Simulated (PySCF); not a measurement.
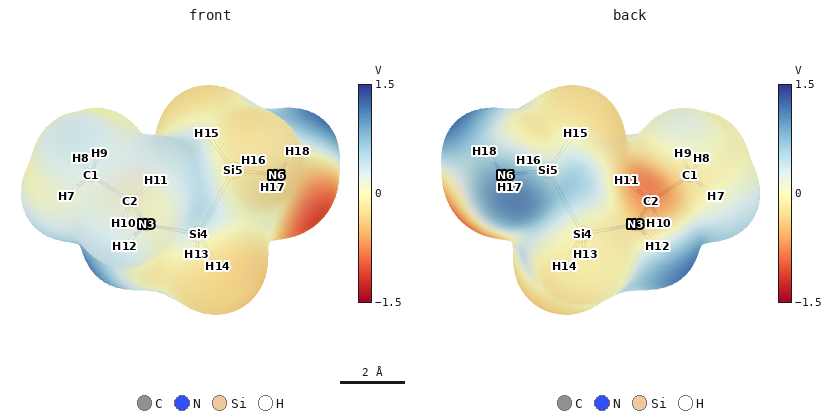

C2H12N2Si2 (SMILES CCN[SiH2][SiH2]N). The electrostatic potential painted on the density surface at 0.001 e/bohr³, seen from the front and from behind; the colour scale runs from red (negative) to blue (positive).

Geometry: GFN2-xTB.

All numbers below come from B3LYP/def2-SVPD, SCF density, gas phase (PySCF 2.14.0).

```
atom    x (Å)    y (Å)    z (Å)
   C  -2.6204   1.0555  -0.4665
   C  -1.7391  -0.0365   0.1342
   N  -1.0071  -0.7391  -0.8899
  Si   0.5902  -1.3526  -0.7092
  Si   1.8960   0.3698   0.0713
   N   3.4952   0.0496  -0.4970
   H  -3.3477   0.6222  -1.1502
   H  -3.1534   1.5868   0.3179
   H  -2.0072   1.7624  -1.0195
   H  -2.3641  -0.7266   0.7213
   H  -1.0139   0.4125   0.8173
   H  -1.6316  -1.2143  -1.5236
   H   0.8826  -1.8319  -2.0696
   H   0.6542  -2.5595   0.1472
   H   1.4128   1.7215  -0.2948
   H   2.0685   0.4331   1.5320
   H   3.6311  -0.1988  -1.4633
   H   4.2451   0.6523  -0.1989
```

> Where is the surface potential most negative and most positive?

The most negative region (about −1.1 V, or −25 kcal/mol for a unit charge) lies over N6, the most positive (about +1.2 V, or +28 kcal/mol for a unit charge) over H12, H17 and H18. N6 is a likely acceptor of a hydrogen bond.

> How polar is the molecule by this calculation?

Its dipole moment is 0.87 D.

Run time: the TDDFT B3LYP/def2-SVPD run behind this (18 atoms in its input) took 1.8 min of wall time on one thread of Intel Xeon at 2.5 GHz, with a peak memory of 0.88 GiB. The host was shared with other jobs, which can slow a run.
